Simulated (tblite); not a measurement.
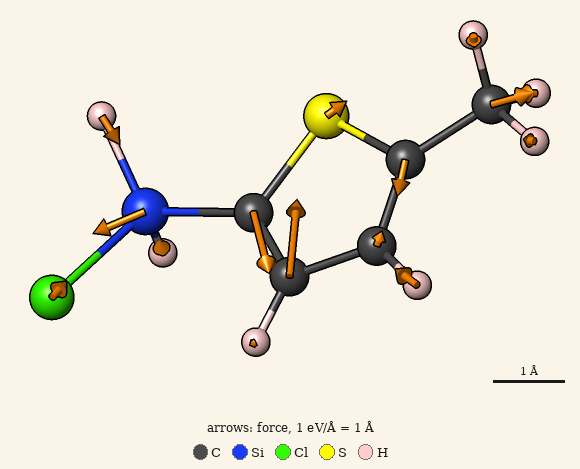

Starting geometry of C₅H₇ClSSi with the computed forces as orange arrows. The picture is a ball-and-stick view, seen at a tilt.

Method: GFN2-xTB geometry optimisation, gas phase in tblite. 

Is this structure relaxed? If not, where do the atoms go?

It isn't relaxed: the largest force vector, on a C atom, is 1.38 eV/Å. The final displacements have little in common with the starting forces (cosine between the two patterns 0.12). The largest move after the best rigid fit is that of the Cl atom, 0.61 Å. Largest moves by element: Cl 0.61 Å, H 0.44 Å, C 0.19 Å, S 0.15 Å, Si 0.07 Å. Near-neighbour distances that change, for instance: Cl–Si 2.054 → 2.015 Å, C–C 1.396 → 1.365 Å, H–Si 1.488 → 1.462 Å, C–S 1.718 → 1.741 Å. Bond angles that change, for instance: Si–C–S 115.6° → 119.9°, C–C–Si 133.4° → 130.0°, C–Si–Cl 104.4° → 107.3°. Among other motions, torsion angles change about C–Si by about 25°. The energy falls by 2.50 kcal/mol in 78 geometry steps.

Time and hardware: the GFN2-xTB geometry optimisation behind this (15 atoms in its input) needed 1.1 s of wall time on one thread of Arm Neoverse N1, with a peak memory of 0.18 GiB. The host was shared with other jobs, which can slow a run.
